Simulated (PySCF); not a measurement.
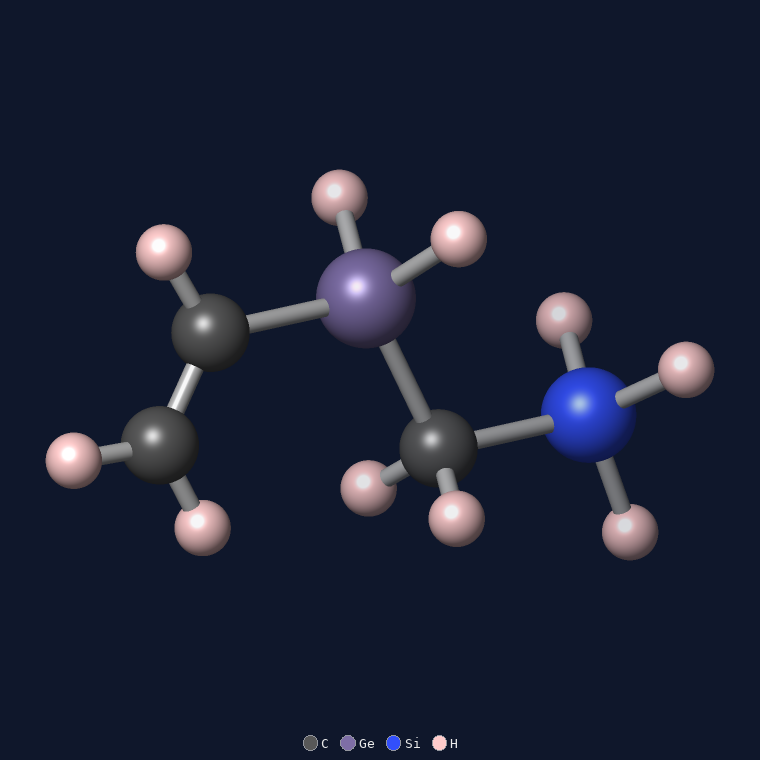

The picture shows a molecular structure as a ball-and-stick model.

The computed structure is the end point of a GFN2-xTB optimisation. No frequency run is at hand to confirm it as a minimum.

What is the molecular formula?

Answer. C3H10GeSi, 15 atoms: 3 carbon, 10 hydrogen, 1 germanium and 1 silicon.

Count the bonded pairs by element.

Answer. 5 C–H, 3 Si–H, 2 C–Ge, 2 Ge–H, 1 C–C, 1 C–Si.

Name functional groups in it.

Answer. Among them: alkene, Si–H bond.

More results for the same structure follow; atom numbers are the same in all pictures, views and colours differ.

Shape

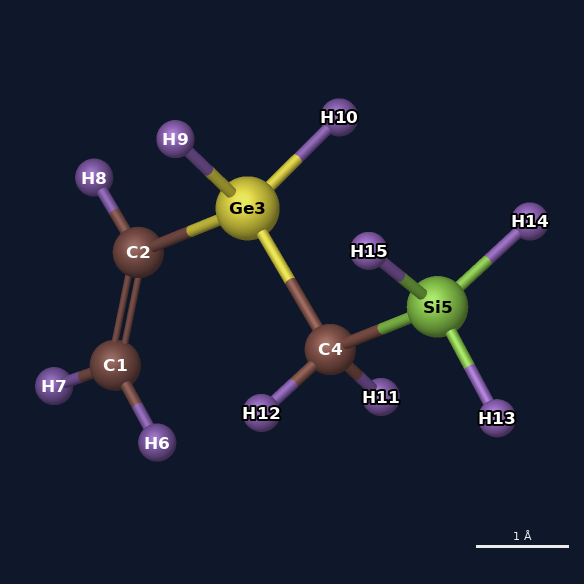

Atoms carry their numbers in the input. No frequency run is at hand to confirm it as a minimum.

What is the geometry at C1?

Answer. C1 has 3 neighbours (C2 at 1.32, H6 at 1.08, H7 at 1.08 Å); the arrangement is trigonal planar.

What is the geometry at Ge3?

Answer. Ge3 has 4 neighbours (C2 at 1.96, C4 at 1.97, H9 at 1.51, H10 at 1.51 Å); the arrangement is tetrahedral.

How are the neighbours of atom 2 arranged?

Answer. C2 has 3 neighbours (C1 at 1.32, Ge3 at 1.96, H8 at 1.08 Å); the arrangement is trigonal planar.

Describe the coordination of atom 4.

Answer. C4 has 4 neighbours (Ge3 at 1.97, Si5 at 1.90, H11 at 1.09, H12 at 1.09 Å); the arrangement is tetrahedral.

What is the dihedral angle C1–C2–Ge3–C4?

Answer. 3° in size, that is syn (eclipsed).

Spin–spin coupling

No frequency run is at hand to confirm it as a minimum. Method: B3LYP/pcJ-1 (pcSseg-1 on Ge) indirect spin-spin coupling, non-relativistic, gas phase (PySCF 2.14.0). Isotopes: 13C, 1H, 29Si.

Give the spin–spin coupling constants of these pairs, with the number of bonds between them: C4/Si5, Si5/H15, Si5/H13, Si5/H14, Si5/H12, Si5/H11, C2/Si5, Si5/H10, Si5/H9.

```
    pair  bonds apart  J (Hz)
 C4, Si5            1   −43.5
Si5, H15            1  −211.6
Si5, H13            1  −209.0
Si5, H14            1  −211.3
Si5, H12            2     6.6
Si5, H11            2     6.6
 C2, Si5            3    −5.4
Si5, H10            3    −1.0
 Si5, H9            3    −0.8
```

Quadrupole coupling

No frequency run is at hand to confirm it as a minimum. Electric field gradients from the ground-state density, B3LYP/pcJ-1 (pcSseg-1 on Ge) (PySCF 2.14.0), non-relativistic apart from any core potentials.

Give the largest field-gradient component, the quadrupole coupling constant and the asymmetry for 73Ge at Ge3 (Q = −196 mb), 2H at H6 (Q = 2.86 mb), 2H at H7 (Q = 2.86 mb).

```json
{"atom": "Ge3", "V_zz (a.u.)": "0.283", "e²qQ/h (MHz)": "−13.04", "η": "0.56"}
{"atom": "H6", "V_zz (a.u.)": "0.319", "e²qQ/h (MHz)": "0.215", "η": "0.06"}
{"atom": "H7", "V_zz (a.u.)": "0.319", "e²qQ/h (MHz)": "0.214", "η": "0.05"}
```

Dipole moment

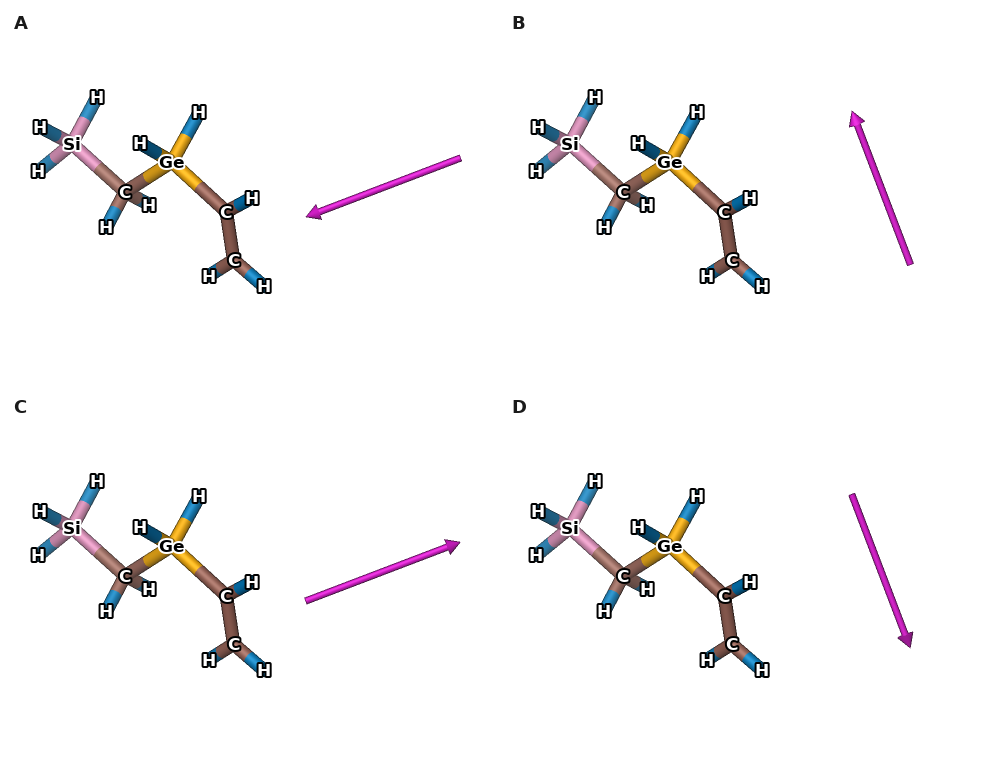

The same molecule four times, each with an arrow. No frequency run is at hand to confirm it as a minimum. Properties computed with B3LYP/pcJ-1 (pcSseg-1 on Ge), gas phase (PySCF 2.14.0).

Which arrow points along the dipole moment, from the negative to the positive end?

Answer. D. The dipole moment is 0.95 D.

The geometry is semi-empirical. Around Ge, Si such bond lengths and angles can be off by a tenth of an ångström or more and by several degrees, and values that hang on the shape move with them.

The PySCF run behind this (15 atoms in its input) took 2 min of wall time on one thread of Arm Neoverse N1, with a peak memory of 1 GiB. The host was shared with other jobs, which can slow a run.
